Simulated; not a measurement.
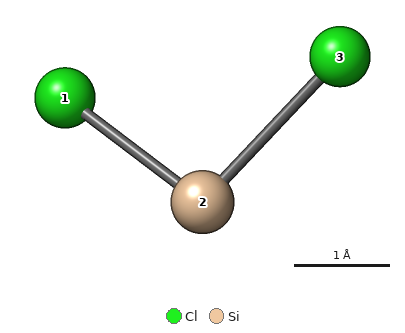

Fig. 1: The input geometry (ball-and-stick view, seen at an oblique angle; atoms are numbered from 1 in the order of the input). Bond lengths as drawn: Cl–Si 2.12 Å.

**SiCl₂: molecular dynamics (part 1 of 6)**

SiCl₂, computed with RKS LDA/STO-3G.

It belongs to a series of runs on one base structure; here: dynamics from the start. Figures and captions count atoms from 1; the log counts them from 0 in places.

The input
```yaml
crystal:
  periodic: [false, false, false]
  atoms:
    - { symbol: Cl, position_ang: [0.311785, 1.610295, 0.348564] }
    - { symbol: Si, position_ang: [-0.806806, -0.010934, -0.442138] }
    - { symbol: Cl, position_ang: [0.495022, -1.599361, 0.093574] }
basis:
  gaussian: { orbitals: STO-3G }
hamiltonian:
  xc: lda
md:
  timestep: 1.0
  n_steps: 400
  ensemble: nvt_nose_hoover
  temperature: 700.0
  initial_velocities: maxwell_boltzmann
  seed: 656779
  nose_hoover: { tau: 50.0, chain_length: 5 }
scf:
  lower_state_search: "off"
```

Hardware: 1 thread of AMD EPYC (Zen 5), 192 GiB of memory available, shared host.

Command:
```bash
dft run input.yaml --threads 1 --pin off --max-ram 2048MiB --backend cpu --events-out ev --progress --plain --runs-dir out
```

The program's output
```
Engine: dft, x86_64-unknown-linux-gnu
Functional definition: SPW92
  exchange = slater_x
  correlation = pw_c
these checks for a lower state are left out or cut short: stability, starts, cluster_reference, orbital_swaps, neighbouring_geometries, increment
324 factors; integrals over basis functions are off by at most 4.6e-6 eV
mean field evaluation 1: about -32441.9856 eV, gradient 2.3e1 eV
mean field evaluation 2: about -32424.0939 eV, gradient 6.9e1 eV
mean field evaluation 4: about -32445.1375 eV, gradient 8.4e-1 eV
mean field evaluation 8: about -32445.1411 eV, gradient 5.6e-4 eV
mean field -32445.14105564 eV, -1192.3369416884 hartree, gradient 1.8e-6 eV, S^2 0.000000; 0 other end points of the search recorded, 0 dependent functions left out
the calculation of the forces begins
reference -32445.14106998 eV, -1192.3369422154 hartree; 24, 24 occupied and 3, 3 virtual orbitals, 324 factors
md step     0: t =     0.00 fs  T =   700.0 K  F+E_penalty+E_count = -32445.14105564 eV  E_kin = 0.090482 eV  conserved = -32445.05057364 eV  (12 SCF iters)
these checks for a lower state are left out or cut short: stability, starts, cluster_reference, orbital_swaps, neighbouring_geometries, increment
324 factors; integrals over basis functions are off by at most 4.7e-6 eV
mean field evaluation 16: about -32445.1404 eV, gradient 2.4e-4 eV
mean field -32445.14002974 eV, -1192.3369039871 hartree, gradient 1.1e-6 eV, S^2 0.000000; 0 other end points of the search recorded, 0 dependent functions left out
the calculation of the forces begins
reference -32445.14004409 eV, -1192.3369045145 hartree; 24, 24 occupied and 3, 3 virtual orbitals, 324 factors
md step     1: t =     1.00 fs  T =   692.1 K  F+E_penalty+E_count = -32445.14002974 eV  E_kin = 0.089464 eV  conserved = -32445.05056540 eV  (17 SCF iters)
[... from here on the SCF iterations and repeated set-up lines of each step are left out, up to the last step ...]
md step     2: t =     2.00 fs  T =   669.4 K  F+E_penalty+E_count = -32445.13707423 eV  E_kin = 0.086522 eV  conserved = -32445.05055365 eV  (17 SCF iters)
md step     3: t =     3.00 fs  T =   633.2 K  F+E_penalty+E_count = -32445.13237585 eV  E_kin = 0.081845 eV  conserved = -32445.05053653 eV  (18 SCF iters)
md step     4: t =     4.00 fs  T =   585.6 K  F+E_penalty+E_count = -32445.12619111 eV  E_kin = 0.075690 eV  conserved = -32445.05051642 eV  (18 SCF iters)
md step     5: t =     5.00 fs  T =   528.9 K  F+E_penalty+E_count = -32445.11882476 eV  E_kin = 0.068364 eV  conserved = -32445.05049433 eV  (18 SCF iters)
md step     6: t =     6.00 fs  T =   465.8 K  F+E_penalty+E_count = -32445.11061508 eV  E_kin = 0.060207 eV  conserved = -32445.05047117 eV  (18 SCF iters)
md step     7: t =     7.00 fs  T =   399.0 K  F+E_penalty+E_count = -32445.10191861 eV  E_kin = 0.051574 eV  conserved = -32445.05044797 eV  (18 SCF iters)
md step     8: t =     8.00 fs  T =   331.3 K  F+E_penalty+E_count = -32445.09309522 eV  E_kin = 0.042823 eV  conserved = -32445.05042548 eV  (12 SCF iters)
md step     9: t =     9.00 fs  T =   265.4 K  F+E_penalty+E_count = -32445.08449531 eV  E_kin = 0.034302 eV  conserved = -32445.05040440 eV  (12 SCF iters)
md step    10: t =    10.00 fs  T =   203.7 K  F+E_penalty+E_count = -32445.07644819 eV  E_kin = 0.026334 eV  conserved = -32445.05038540 eV  (12 SCF iters)
md step    11: t =    11.00 fs  T =   148.6 K  F+E_penalty+E_count = -32445.06925198 eV  E_kin = 0.019212 eV  conserved = -32445.05036886 eV  (12 SCF iters)
md step    12: t =    12.00 fs  T =   102.1 K  F+E_penalty+E_count = -32445.06316583 eV  E_kin = 0.013191 eV  conserved = -32445.05035542 eV  (12 SCF iters)
md step    13: t =    13.00 fs  T =    65.6 K  F+E_penalty+E_count = -32445.05840308 eV  E_kin = 0.008480 eV  conserved = -32445.05034571 eV  (12 SCF iters)
md step    14: t =    14.00 fs  T =    40.5 K  F+E_penalty+E_count = -32445.05512500 eV  E_kin = 0.005240 eV  conserved = -32445.05033909 eV  (11 SCF iters)
md step    15: t =    15.00 fs  T =    27.7 K  F+E_penalty+E_count = -32445.05343975 eV  E_kin = 0.003582 eV  conserved = -32445.05033611 eV  (11 SCF iters)
md step    16: t =    16.00 fs  T =    27.6 K  F+E_penalty+E_count = -32445.05339861 eV  E_kin = 0.003562 eV  conserved = -32445.05033679 eV  (11 SCF iters)
md step    17: t =    17.00 fs  T =    40.1 K  F+E_penalty+E_count = -32445.05499577 eV  E_kin = 0.005186 eV  conserved = -32445.05034107 eV  (12 SCF iters)
md step    18: t =    18.00 fs  T =    65.0 K  F+E_penalty+E_count = -32445.05816893 eV  E_kin = 0.008405 eV  conserved = -32445.05034881 eV  (12 SCF iters)
md step    19: t =    19.00 fs  T =   101.5 K  F+E_penalty+E_count = -32445.06280060 eV  E_kin = 0.013120 eV  conserved = -32445.05035936 eV  (12 SCF iters)
md step    20: t =    20.00 fs  T =   148.4 K  F+E_penalty+E_count = -32445.06872269 eV  E_kin = 0.019180 eV  conserved = -32445.05037329 eV  (13 SCF iters)
md step    21: t =    21.00 fs  T =   204.2 K  F+E_penalty+E_count = -32445.07571788 eV  E_kin = 0.026390 eV  conserved = -32445.05038984 eV  (12 SCF iters)
md step    22: t =    22.00 fs  T =   267.0 K  F+E_penalty+E_count = -32445.08352617 eV  E_kin = 0.034507 eV  conserved = -32445.05040858 eV  (12 SCF iters)
md step    23: t =    23.00 fs  T =   334.6 K  F+E_penalty+E_count = -32445.09185049 eV  E_kin = 0.043253 eV  conserved = -32445.05042906 eV  (12 SCF iters)
md step    24: t =    24.00 fs  T =   404.7 K  F+E_penalty+E_count = -32445.10036375 eV  E_kin = 0.052313 eV  conserved = -32445.05045070 eV  (12 SCF iters)
md step    25: t =    25.00 fs  T =   474.6 K  F+E_penalty+E_count = -32445.10871730 eV  E_kin = 0.061345 eV  conserved = -32445.05047289 eV  (18 SCF iters)
md step    26: t =    26.00 fs  T =   541.5 K  F+E_penalty+E_count = -32445.11655080 eV  E_kin = 0.069992 eV  conserved = -32445.05049498 eV  (18 SCF iters)
md step    27: t =    27.00 fs  T =   602.6 K  F+E_penalty+E_count = -32445.12350336 eV  E_kin = 0.077888 eV  conserved = -32445.05051604 eV  (18 SCF iters)
md step    28: t =    28.00 fs  T =   655.1 K  F+E_penalty+E_count = -32445.12922706 eV  E_kin = 0.084672 eV  conserved = -32445.05053527 eV  (17 SCF iters)
md step    29: t =    29.00 fs  T =   696.3 K  F+E_penalty+E_count = -32445.13340122 eV  E_kin = 0.090009 eV  conserved = -32445.05055160 eV  (17 SCF iters)
md step    30: t =    30.00 fs  T =   724.1 K  F+E_penalty+E_count = -32445.13574735 eV  E_kin = 0.093598 eV  conserved = -32445.05056262 eV  (17 SCF iters)
md step    31: t =    31.00 fs  T =   736.5 K  F+E_penalty+E_count = -32445.13605177 eV  E_kin = 0.095197 eV  conserved = -32445.05057012 eV  (17 SCF iters)
md step    32: t =    32.00 fs  T =   732.2 K  F+E_penalty+E_count = -32445.13417449 eV  E_kin = 0.094640 eV  conserved = -32445.05057167 eV  (17 SCF iters)
md step    33: t =    33.00 fs  T =   710.6 K  F+E_penalty+E_count = -32445.13007227 eV  E_kin = 0.091854 eV  conserved = -32445.05056781 eV  (17 SCF iters)
md step    34: t =    34.00 fs  T =   672.1 K  F+E_penalty+E_count = -32445.12380587 eV  E_kin = 0.086874 eV  conserved = -32445.05055516 eV  (18 SCF iters)
md step    35: t =    35.00 fs  T =   617.8 K  F+E_penalty+E_count = -32445.11555825 eV  E_kin = 0.079854 eV  conserved = -32445.05053486 eV  (18 SCF iters)
md step    36: t =    36.00 fs  T =   549.8 K  F+E_penalty+E_count = -32445.10563301 eV  E_kin = 0.071072 eV  conserved = -32445.05050718 eV  (18 SCF iters)
md step    37: t =    37.00 fs  T =   471.4 K  F+E_penalty+E_count = -32445.09445193 eV  E_kin = 0.060927 eV  conserved = -32445.05047297 eV  (18 SCF iters)
md step    38: t =    38.00 fs  T =   386.2 K  F+E_penalty+E_count = -32445.08254192 eV  E_kin = 0.049924 eV  conserved = -32445.05043375 eV  (18 SCF iters)
md step    39: t =    39.00 fs  T =   299.1 K  F+E_penalty+E_count = -32445.07051192 eV  E_kin = 0.038657 eV  conserved = -32445.05039166 eV  (18 SCF iters)
md step    40: t =    40.00 fs  T =   214.8 K  F+E_penalty+E_count = -32445.05901995 eV  E_kin = 0.027771 eV  conserved = -32445.05034919 eV  (12 SCF iters)
md step    41: t =    41.00 fs  T =   138.7 K  F+E_penalty+E_count = -32445.04873295 eV  E_kin = 0.017930 eV  conserved = -32445.05030974 eV  (12 SCF iters)
md step    42: t =    42.00 fs  T =    75.6 K  F+E_penalty+E_count = -32445.04027946 eV  E_kin = 0.009769 eV  conserved = -32445.05027620 eV  (12 SCF iters)
md step    43: t =    43.00 fs  T =    29.8 K  F+E_penalty+E_count = -32445.03420274 eV  E_kin = 0.003852 eV  conserved = -32445.05025138 eV  (12 SCF iters)
md step    44: t =    44.00 fs  T =     4.8 K  F+E_penalty+E_count = -32445.03091636 eV  E_kin = 0.000626 eV  conserved = -32445.05023753 eV  (12 SCF iters)
md step    45: t =    45.00 fs  T =     3.0 K  F+E_penalty+E_count = -32445.03066788 eV  E_kin = 0.000390 eV  conserved = -32445.05023601 eV  (8 SCF iters)
md step    46: t =    46.00 fs  T =    25.3 K  F+E_penalty+E_count = -32445.03351490 eV  E_kin = 0.003269 eV  conserved = -32445.05024713 eV  (9 SCF iters)
md step    47: t =    47.00 fs  T =    71.2 K  F+E_penalty+E_count = -32445.03931614 eV  E_kin = 0.009201 eV  conserved = -32445.05027007 eV  (12 SCF iters)
md step    48: t =    48.00 fs  T =   138.8 K  F+E_penalty+E_count = -32445.04773906 eV  E_kin = 0.017941 eV  conserved = -32445.05030295 eV  (13 SCF iters)
md step    49: t =    49.00 fs  T =   224.9 K  F+E_penalty+E_count = -32445.05828307 eV  E_kin = 0.029077 eV  conserved = -32445.05034309 eV  (12 SCF iters)
md step    50: t =    50.00 fs  T =   325.4 K  F+E_penalty+E_count = -32445.07031601 eV  E_kin = 0.042060 eV  conserved = -32445.05038742 eV  (12 SCF iters)
md step    51: t =    51.00 fs  T =   435.1 K  F+E_penalty+E_count = -32445.08311886 eV  E_kin = 0.056240 eV  conserved = -32445.05043212 eV  (18 SCF iters)
md step    52: t =    52.00 fs  T =   548.6 K  F+E_penalty+E_count = -32445.09593683 eV  E_kin = 0.070911 eV  conserved = -32445.05047411 eV  (18 SCF iters)
md step    53: t =    53.00 fs  T =   660.3 K  F+E_penalty+E_count = -32445.10802801 eV  E_kin = 0.085355 eV  conserved = -32445.05051057 eV  (18 SCF iters)
md step    54: t =    54.00 fs  T =   765.0 K  F+E_penalty+E_count = -32445.11870838 eV  E_kin = 0.098884 eV  conserved = -32445.05053930 eV  (18 SCF iters)
md step    55: t =    55.00 fs  T =   857.8 K  F+E_penalty+E_count = -32445.12738878 eV  E_kin = 0.110880 eV  conserved = -32445.05055886 eV  (18 SCF iters)
md step    56: t =    56.00 fs  T =   934.7 K  F+E_penalty+E_count = -32445.13360044 eV  E_kin = 0.120822 eV  conserved = -32445.05056716 eV  (17 SCF iters)
md step    57: t =    57.00 fs  T =   992.6 K  F+E_penalty+E_count = -32445.13701733 eV  E_kin = 0.128307 eV  conserved = -32445.05056704 eV  (17 SCF iters)
md step    58: t =    58.00 fs  T =  1029.4 K  F+E_penalty+E_count = -32445.13745416 eV  E_kin = 0.133066 eV  conserved = -32445.05055763 eV  (17 SCF iters)
md step    59: t =    59.00 fs  T =  1044.1 K  F+E_penalty+E_count = -32445.13487124 eV  E_kin = 0.134962 eV  conserved = -32445.05054135 eV  (17 SCF iters)
md step    60: t =    60.00 fs  T =  1036.6 K  F+E_penalty+E_count = -32445.12935848 eV  E_kin = 0.133991 eV  conserved = -32445.05051647 eV  (17 SCF iters)
md step    61: t =    61.00 fs  T =  1007.8 K  F+E_penalty+E_count = -32445.12113027 eV  E_kin = 0.130272 eV  conserved = -32445.05048593 eV  (18 SCF iters)
md step    62: t =    62.00 fs  T =   959.6 K  F+E_penalty+E_count = -32445.11050164 eV  E_kin = 0.124032 eV  conserved = -32445.05045106 eV  (18 SCF iters)
md step    63: t =    63.00 fs  T =   894.3 K  F+E_penalty+E_count = -32445.09787101 eV  E_kin = 0.115591 eV  conserved = -32445.05041341 eV  (18 SCF iters)
md step    64: t =    64.00 fs  T =   815.0 K  F+E_penalty+E_count = -32445.08369971 eV  E_kin = 0.105342 eV  conserved = -32445.05037424 eV  (18 SCF iters)
md step    65: t =    65.00 fs  T =   725.1 K  F+E_penalty+E_count = -32445.06849277 eV  E_kin = 0.093732 eV  conserved = -32445.05033483 eV  (18 SCF iters)
md step    66: t =    66.00 fs  T =   628.6 K  F+E_penalty+E_count = -32445.05278039 eV  E_kin = 0.081246 eV  conserved = -32445.05029670 eV  (18 SCF iters)
md step    67: t =    67.00 fs  T =   529.1 K  F+E_penalty+E_count = -32445.03709916 eV  E_kin = 0.068391 eV  conserved = -32445.05026007 eV  (18 SCF iters)
md step    68: t =    68.00 fs  T =   430.7 K  F+E_penalty+E_count = -32445.02197845 eV  E_kin = 0.055677 eV  conserved = -32445.05022622 eV  (18 SCF iters)
md step    69: t =    69.00 fs  T =   337.3 K  F+E_penalty+E_count = -32445.00792405 eV  E_kin = 0.043605 eV  conserved = -32445.05019566 eV  (12 SCF iters)
md step    70: t =    70.00 fs  T =   252.7 K  F+E_penalty+E_count = -32444.99540633 eV  E_kin = 0.032659 eV  conserved = -32445.05016945 eV  (13 SCF iters)
md step    71: t =    71.00 fs  T =   180.2 K  F+E_penalty+E_count = -32444.98484712 eV  E_kin = 0.023293 eV  conserved = -32445.05014805 eV  (13 SCF iters)
md step    72: t =    72.00 fs  T =   123.2 K  F+E_penalty+E_count = -32444.97660978 eV  E_kin = 0.015920 eV  conserved = -32445.05013193 eV  (13 SCF iters)
md step    73: t =    73.00 fs  T =    84.4 K  F+E_penalty+E_count = -32444.97098962 eV  E_kin = 0.010911 eV  conserved = -32445.05012145 eV  (12 SCF iters)
md step    74: t =    74.00 fs  T =    66.4 K  F+E_penalty+E_count = -32444.96820573 eV  E_kin = 0.008583 eV  conserved = -32445.05011687 eV  (12 SCF iters)
md step    75: t =    75.00 fs  T =    71.1 K  F+E_penalty+E_count = -32444.96839420 eV  E_kin = 0.009195 eV  conserved = -32445.05011828 eV  (12 SCF iters)
md step    76: t =    76.00 fs  T =   100.1 K  F+E_penalty+E_count = -32444.97160240 eV  E_kin = 0.012942 eV  conserved = -32445.05012569 eV  (11 SCF iters)
md step    77: t =    77.00 fs  T =   154.3 K  F+E_penalty+E_count = -32444.97778466 eV  E_kin = 0.019946 eV  conserved = -32445.05013895 eV  (12 SCF iters)
md step    78: t =    78.00 fs  T =   234.0 K  F+E_penalty+E_count = -32444.98679887 eV  E_kin = 0.030252 eV  conserved = -32445.05015785 eV  (12 SCF iters)
md step    79: t =    79.00 fs  T =   339.0 K  F+E_penalty+E_count = -32444.99840420 eV  E_kin = 0.043813 eV  conserved = -32445.05018206 eV  (12 SCF iters)
md step    80: t =    80.00 fs  T =   467.9 K  F+E_penalty+E_count = -32445.01225971 eV  E_kin = 0.060484 eV  conserved = -32445.05021118 eV  (13 SCF iters)
md step    81: t =    81.00 fs  T =   619.0 K  F+E_penalty+E_count = -32445.02792401 eV  E_kin = 0.080009 eV  conserved = -32445.05024487 eV  (18 SCF iters)
md step    82: t =    82.00 fs  T =   789.2 K  F+E_penalty+E_count = -32445.04485549 eV  E_kin = 0.102007 eV  conserved = -32445.05028237 eV  (18 SCF iters)
md step    83: t =    83.00 fs  T =   974.5 K  F+E_penalty+E_count = -32445.06241524 eV  E_kin = 0.125959 eV  conserved = -32445.05032311 eV  (18 SCF iters)
md step    84: t =    84.00 fs  T =  1169.7 K  F+E_penalty+E_count = -32445.07987102 eV  E_kin = 0.151201 eV  conserved = -32445.05036606 eV  (18 SCF iters)
md step    85: t =    85.00 fs  T =  1368.7 K  F+E_penalty+E_count = -32445.09640700 eV  E_kin = 0.176916 eV  conserved = -32445.05041106 eV  (18 SCF iters)
md step    86: t =    86.00 fs  T =  1563.8 K  F+E_penalty+E_count = -32445.11113511 eV  E_kin = 0.202142 eV  conserved = -32445.05045640 eV  (18 SCF iters)
md step    87: t =    87.00 fs  T =  1746.8 K  F+E_penalty+E_count = -32445.12311780 eV  E_kin = 0.225787 eV  conserved = -32445.05050036 eV  (18 SCF iters)
md step    88: t =    88.00 fs  T =  1908.3 K  F+E_penalty+E_count = -32445.13139876 eV  E_kin = 0.246661 eV  conserved = -32445.05054051 eV  (17 SCF iters)
md step    89: t =    89.00 fs  T =  2038.8 K  F+E_penalty+E_count = -32445.13504652 eV  E_kin = 0.263533 eV  conserved = -32445.05057403 eV  (17 SCF iters)
md step    90: t =    90.00 fs  T =  2129.1 K  F+E_penalty+E_count = -32445.13321110 eV  E_kin = 0.275207 eV  conserved = -32445.05059700 eV  (17 SCF iters)
md step    91: t =    91.00 fs  T =  2170.9 K  F+E_penalty+E_count = -32445.12519506 eV  E_kin = 0.280610 eV  conserved = -32445.05060525 eV  (18 SCF iters)
md step    92: t =    92.00 fs  T =  2157.7 K  F+E_penalty+E_count = -32445.11053430 eV  E_kin = 0.278908 eV  conserved = -32445.05059407 eV  (18 SCF iters)
md step    93: t =    93.00 fs  T =  2085.9 K  F+E_penalty+E_count = -32445.08908680 eV  E_kin = 0.269622 eV  conserved = -32445.05055876 eV  (18 SCF iters)
md step    94: t =    94.00 fs  T =  1955.2 K  F+E_penalty+E_count = -32445.06111986 eV  E_kin = 0.252732 eV  conserved = -32445.05049526 eV  (18 SCF iters)
md step    95: t =    95.00 fs  T =  1769.9 K  F+E_penalty+E_count = -32445.02738388 eV  E_kin = 0.228779 eV  conserved = -32445.05040119 eV  (18 SCF iters)
md step    96: t =    96.00 fs  T =  1538.8 K  F+E_penalty+E_count = -32444.98915691 eV  E_kin = 0.198906 eV  conserved = -32445.05027740 eV  (18 SCF iters)
md step    97: t =    97.00 fs  T =  1275.4 K  F+E_penalty+E_count = -32444.94824071 eV  E_kin = 0.164862 eV  conserved = -32445.05012792 eV  (18 SCF iters)
md step    98: t =    98.00 fs  T =   997.4 K  F+E_penalty+E_count = -32444.90689658 eV  E_kin = 0.128930 eV  conserved = -32445.04996149 eV  (18 SCF iters)
md step    99: t =    99.00 fs  T =   725.5 K  F+E_penalty+E_count = -32444.86770997 eV  E_kin = 0.093783 eV  conserved = -32445.04979147 eV  (18 SCF iters)
md step   100: t =   100.00 fs  T =   481.8 K  F+E_penalty+E_count = -32444.83338537 eV  E_kin = 0.062273 eV  conserved = -32445.04963340 eV  (18 SCF iters)
md step   101: t =   101.00 fs  T =   287.6 K  F+E_penalty+E_count = -32444.80649237 eV  E_kin = 0.037179 eV  conserved = -32445.04950441 eV  (18 SCF iters)
md step   102: t =   102.00 fs  T =   161.9 K  F+E_penalty+E_count = -32444.78918905 eV  E_kin = 0.020927 eV  conserved = -32445.04942104 eV  (12 SCF iters)
md step   103: t =   103.00 fs  T =   118.6 K  F+E_penalty+E_count = -32444.78296076 eV  E_kin = 0.015326 eV  conserved = -32445.04939361 eV  (12 SCF iters)
md step   104: t =   104.00 fs  T =   165.3 K  F+E_penalty+E_count = -32444.78842692 eV  E_kin = 0.021361 eV  conserved = -32445.04942702 eV  (11 SCF iters)
md step   105: t =   105.00 fs  T =   302.2 K  F+E_penalty+E_count = -32444.80524008 eV  E_kin = 0.039066 eV  conserved = -32445.04951661 eV  (12 SCF iters)
md step   106: t =   106.00 fs  T =   522.3 K  F+E_penalty+E_count = -32444.83211104 eV  E_kin = 0.067507 eV  conserved = -32445.04965358 eV  (18 SCF iters)
md step   107: t =   107.00 fs  T =   811.3 K  F+E_penalty+E_count = -32444.86693887 eV  E_kin = 0.104864 eV  conserved = -32445.04982029 eV  (18 SCF iters)
md step   108: t =   108.00 fs  T =  1149.8 K  F+E_penalty+E_count = -32444.90704409 eV  E_kin = 0.148620 eV  conserved = -32445.04999725 eV  (18 SCF iters)
md step   109: t =   109.00 fs  T =  1514.8 K  F+E_penalty+E_count = -32444.94945206 eV  E_kin = 0.195806 eV  conserved = -32445.05016685 eV  (18 SCF iters)
md step   110: t =   110.00 fs  T =  1882.1 K  F+E_penalty+E_count = -32444.99118151 eV  E_kin = 0.243287 eV  conserved = -32445.05031345 eV  (18 SCF iters)
md step   111: t =   111.00 fs  T =  2228.4 K  F+E_penalty+E_count = -32445.02950531 eV  E_kin = 0.288037 eV  conserved = -32445.05042681 eV  (18 SCF iters)
md step   112: t =   112.00 fs  T =  2532.8 K  F+E_penalty+E_count = -32445.06214626 eV  E_kin = 0.327384 eV  conserved = -32445.05050153 eV  (18 SCF iters)
md step   113: t =   113.00 fs  T =  2778.8 K  F+E_penalty+E_count = -32445.08739916 eV  E_kin = 0.359188 eV  conserved = -32445.05053762 eV  (18 SCF iters)
md step   114: t =   114.00 fs  T =  2954.9 K  F+E_penalty+E_count = -32445.10417506 eV  E_kin = 0.381948 eV  conserved = -32445.05053837 eV  (18 SCF iters)
md step   115: t =   115.00 fs  T =  3054.7 K  F+E_penalty+E_count = -32445.11198399 eV  E_kin = 0.394845 eV  conserved = -32445.05050943 eV  (17 SCF iters)
md step   116: t =   116.00 fs  T =  3076.8 K  F+E_penalty+E_count = -32445.11087249 eV  E_kin = 0.397706 eV  conserved = -32445.05045835 eV  (17 SCF iters)
md step   117: t =   117.00 fs  T =  3024.4 K  F+E_penalty+E_count = -32445.10132924 eV  E_kin = 0.390938 eV  conserved = -32445.05038808 eV  (17 SCF iters)
md step   118: t =   118.00 fs  T =  2904.4 K  F+E_penalty+E_count = -32445.08419712 eV  E_kin = 0.375417 eV  conserved = -32445.05030824 eV  (18 SCF iters)
md step   119: t =   119.00 fs  T =  2726.1 K  F+E_penalty+E_count = -32445.06056204 eV  E_kin = 0.352371 eV  conserved = -32445.05022247 eV  (18 SCF iters)
md step   120: t =   120.00 fs  T =  2500.8 K  F+E_penalty+E_count = -32445.03167067 eV  E_kin = 0.323252 eV  conserved = -32445.05013501 eV  (18 SCF iters)
md step   121: t =   121.00 fs  T =  2240.7 K  F+E_penalty+E_count = -32444.99885311 eV  E_kin = 0.289633 eV  conserved = -32445.05004744 eV  (18 SCF iters)
md step   122: t =   122.00 fs  T =  1958.1 K  F+E_penalty+E_count = -32444.96346732 eV  E_kin = 0.253110 eV  conserved = -32445.04996202 eV  (18 SCF iters)
```

The LDA/STO-3G dynamics run behind this (3 atoms in its input) took 77 s (wall time) on one thread of AMD EPYC 9R45 (Zen 5). The machine was shared, and the program was a development build.
